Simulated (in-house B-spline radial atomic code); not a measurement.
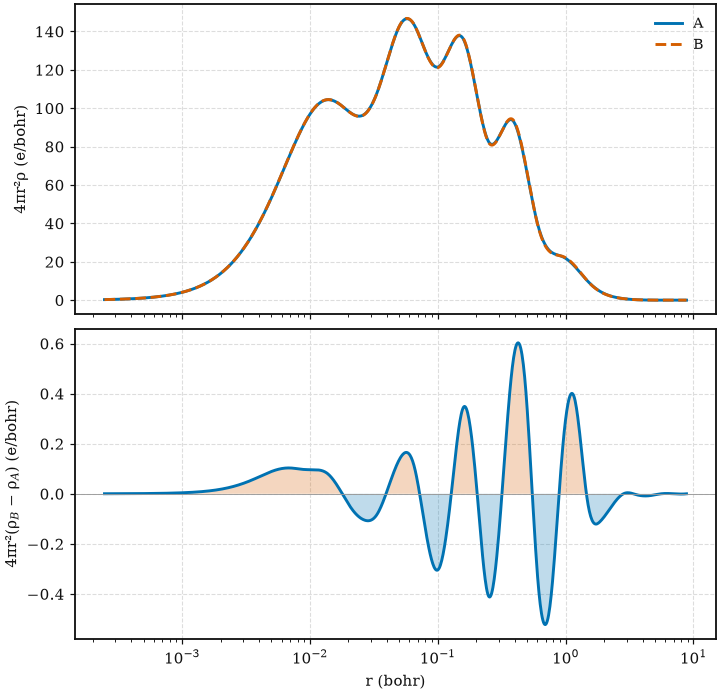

The thallium ion Tl²⁺ in [Xe] 4f14 5d10 6s1 (high spin) was computed by two methods: LDA (VWN5); M06-L. Both runs are non-relativistic, spin-polarised and spherical. Computed with an in-house B-spline radial code.

The plot shows both radial densities and the radial density of run B less that of run A; on the logarithmic r axis, areas aren't charges.

A is LDA (VWN5) and B is M06-L.

How do the two densities differ?

B holds 0.25 electrons more than A where the difference is positive (most at r = 0.43 bohr) and as many fewer where it is negative (most at r = 0.69 bohr), out of 79 electrons.

Timing: of two timed runs behind this, the shorter took 0.49 s of wall time and the longer 0.52 s, on one thread (processor not recorded).
